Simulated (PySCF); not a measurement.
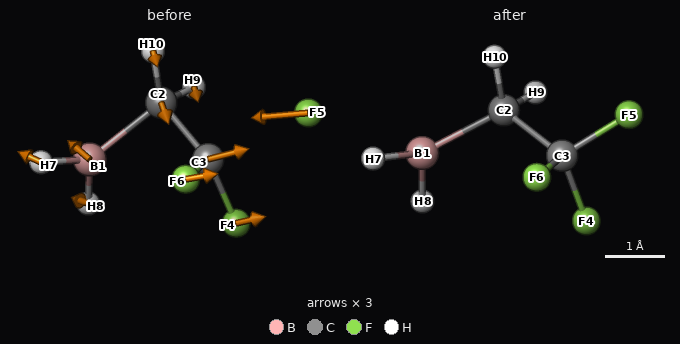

The structure of C2H4BF3 (charge −1, multiplicity 2) before (left) and after (right) a relaxation, at one scale. The orange arrows give the displacements, magnified 3 times.

A ball-and-stick model, seen at a tilt.

The start comes from GFN2-xTB.

Computed with PBE0-D3(BJ)/def2-SVP geometry optimisation, gas phase (PySCF 2.14.0, density-fitted response routines). 

Summarise the run.

Answer. F5 moves most after the best rigid fit: 0.37 Å. Largest moves by element: F 0.37 Å, C 0.26 Å, B 0.20 Å, H 0.16 Å. Among the contacts that change: C3–F5 1.958 → 1.372 Å, B1–H7 1.181 → 1.231 Å, B1–C2 1.578 → 1.625 Å, C2–H10 1.089 → 1.106 Å. New bonds form: C3–F5 (1.96 → 1.37 Å). Among the angles between lasting bonds that change: B1–C2–C3 94.6° → 117.4°, B1–C2–H9 117.6° → 111.6°, C2–C3–F4 119.6° → 113.7°. Over 14 geometry steps the energy falls by 1.677 eV. Largest force component: 2.2 eV/Å at the start, 0.013 eV/Å at the end. The run took about 110 core-seconds on a shared host.

Limits of the set-up: the basis has no diffuse functions, which an anion needs.
